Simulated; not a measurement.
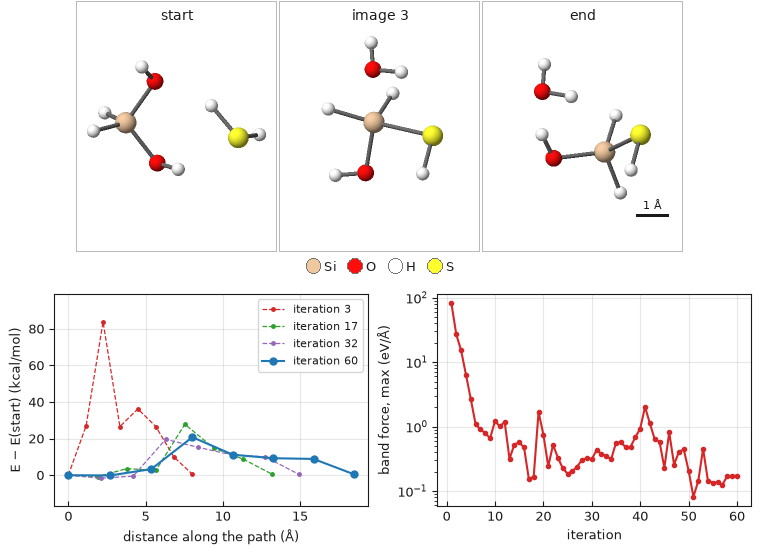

A search for the minimum-energy path of SiH₆SO₂ by the nudged elastic band. Images are numbered from 0 (start) to 7 (end). The plot follows the band through its iterations. A ball-and-stick model, seen at a tilt.

All numbers below come from RKS PBE-D4/6-31G*. Set-up: 6 movable images; no climbing image; force threshold 0.05 eV/Å; iteration limit 60; starting path through a guess of the saddle point.

Question: How did the profile develop, and is the result final?

Answer: The result isn't final. The band hadn't converged when the run stopped after 60 iterations. The largest component of the band force went from 82 to 0.17 eV/Å. The barrier read from it is provisional: over the last two iterations the highest image moved from 20.3 kcal/mol to 20.8 kcal/mol. The first iteration put the highest image at 490.0 kcal/mol. The highest point, image 3, lies 20.8 kcal/mol above the start and 20.2 kcal/mol above the end; the end is at +0.5 kcal/mol relative to the start. Image 1 lies below both ends, at −0.1 kcal/mol, which may mean an intermediate minimum or an end that is no minimum.

The PBE-D4/6-31G* path search behind this (10 atoms in its input) lasted 7.7 min of wall time on one thread of Intel Xeon 6975P-C (Granite Rapids), with a peak memory of 0.13 GiB. The host was shared, so the time is rough. The program was a development build.
